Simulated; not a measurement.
C₂H₅OSi (charge +1)

The calculation's input:

```
crystal:
  periodic: [false, false, false]
  atoms:
    - {symbol: O, position_ang: [0.332452, 0.302242, -1.654598]}
    - {symbol: C, position_ang: [0.177872, 1.017552, -0.577252]}
    - {symbol: C, position_ang: [-0.271231, 0.476880, 0.599005]}
    - {symbol: Si, position_ang: [-0.694455, -1.212877, 0.826975]}
    - {symbol: H, position_ang: [0.655469, 0.818669, -2.405707]}
    - {symbol: H, position_ang: [0.421496, 2.077700, -0.643139]}
    - {symbol: H, position_ang: [-0.364635, 1.159343, 1.436896]}
    - {symbol: H, position_ang: [-1.164456, -1.659793, 2.146905]}
    - {symbol: H, position_ang: [-0.595109, -2.200113, -0.258912]}
basis:
  gaussian: {orbitals: def2-TZVPP}
total_charge: 1
hamiltonian: {xc: pbe0, dispersion: d4}
output: {orbitals: {seedname: orbitals}}
```

Command:

```sh
dft run in.yaml --threads 2 --pin off --events-out ev --progress --plain --max-ram 4352MiB
```

Geometry: PBE0-D4/def2-TZVP.

The calculation used RKS PBE0-D4/def2-TZVPP.

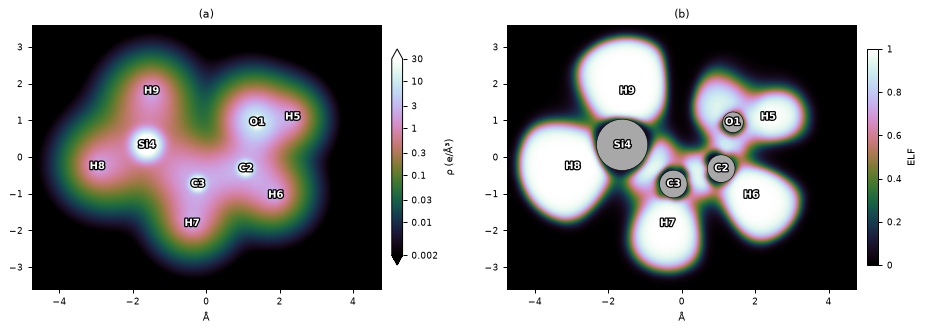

Figure 1. (a) electron density; (b) electron localisation function on the molecular plane. Grey discs cover the atomic cores in the ELF map.

**What does the map show?**

Atoms in the plane: O, C, Si and H.
C–O (1.30 Å): the density is about 2.7 e/Å³ at the midpoint; the ELF peaks at about 0.90 between the atoms: a short, strongly polar bond.
C–C (1.37 Å): the density is about 2.2 e/Å³ at the midpoint; the ELF peaks at about 0.95 between the atoms: localised, covalent bonding.
C–Si (1.76 Å): the density is about 1.1 e/Å³ at the midpoint; the ELF peaks at about 0.95 between the atoms, as expected for localised, covalent bonding.
O–H (0.97 Å): ρ at the midpoint is about 3.9 e/Å³; the ELF climbs to about 1 towards the hydrogen, as it does in any bond to H; an ordinary covalent bond to hydrogen.
C–H (1.08 Å): the density is about 2 e/Å³ at the midpoint; the ELF climbs to about 1 towards the hydrogen; an ordinary covalent bond to hydrogen.
The ELF also peaks beside O1, away from the bonds: lone-pair regions.

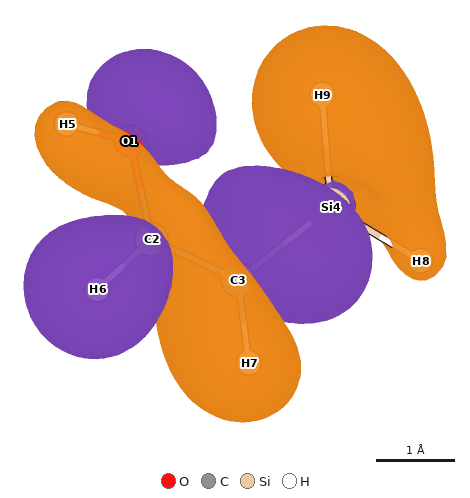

Figure 2. The HOMO−1 at ±0.08 Å⁻³ᐟ² (orange and purple are the two phases), seen at a tilt.

**What is the character of this orbital?**

By Hirshfeld shares it lies mainly on C3 (about 25 %), Si4 (about 20 %), O1 (about 15 %), C2 (about 15 %), H9 (about 10 %) and H6 (about 10 %); it is symmetric in the molecular plane (an in-plane orbital: σ, lone-pair or in-plane π type). Its energy is −15.30 eV.

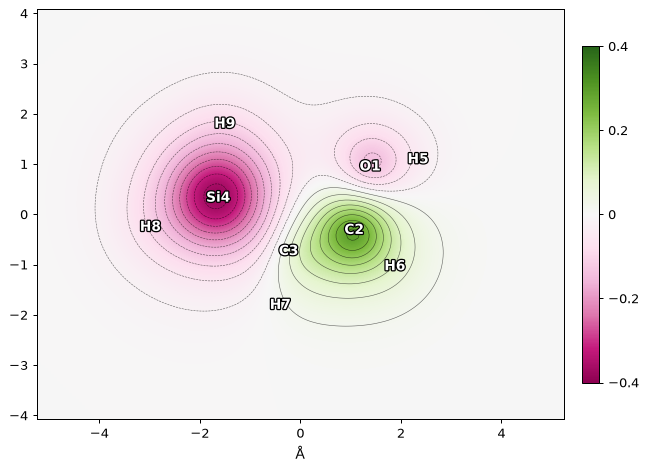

Figure 3. One frontier orbital on a plane 0.8 Å above the molecular plane (values in Å⁻³ᐟ²; the overall sign is arbitrary).

**Which orbital is it: HOMO or LUMO?**

The LUMO, at −8.22 eV. Its weight (Hirshfeld) is mainly on Si4 (about 55 %), C2 (about 20 %), C3 (about 5 %) and O1 (about 5 %); it changes sign across the molecular plane (π type); π-bonding across C2–C3.

Timing: the PBE0-D4/def2-TZVPP run behind this (9 atoms in its input) took 3.5 s of wall time on 2 threads of Arm Neoverse V1. The host was shared, so the time is rough. The program was a development build.
